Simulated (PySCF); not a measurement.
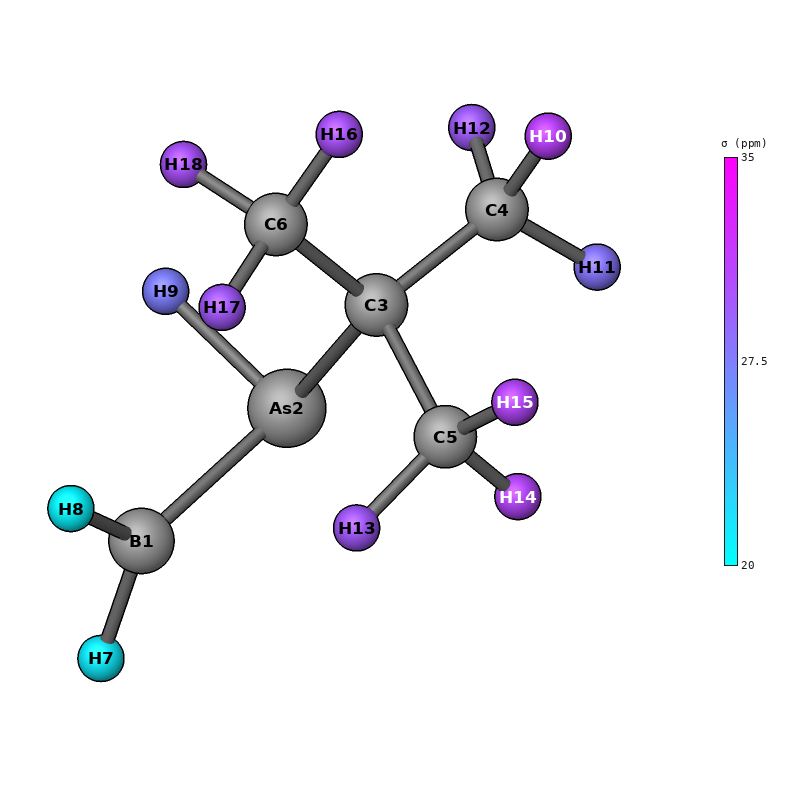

Atoms are coloured by their isotropic NMR shieldings (H only, the others grey). Geometry: a frame of a GFN2-xTB molecular-dynamics simulation, not a minimum. Level of theory: GIAO PBE0/pcSseg-1 NMR shielding, non-relativistic, gas phase (PySCF 2.14.0).

**Which H atom is the most shielded (lowest chemical shift)?**

H10 (31.09 ppm).

**Which H atom is the least shielded (highest chemical shift)?**

H8 (20.56 ppm).

**How wide is the range of H shifts?**

10.53 ppm.

List the isotropic NMR shieldings of the H atoms.

```csv
atom,σ (ppm)
H7,21.01
H8,20.56
H9,27.48
H10,31.09
H11,28.01
H12,29.48
H13,29.71
H14,30.83
H15,30.74
H16,30.10
H17,29.71
H18,30.09
```

The PBE0/pcSseg-1 NMR shielding run behind this (18 atoms in its input) took 78 s (wall time) on one thread (processor not recorded).
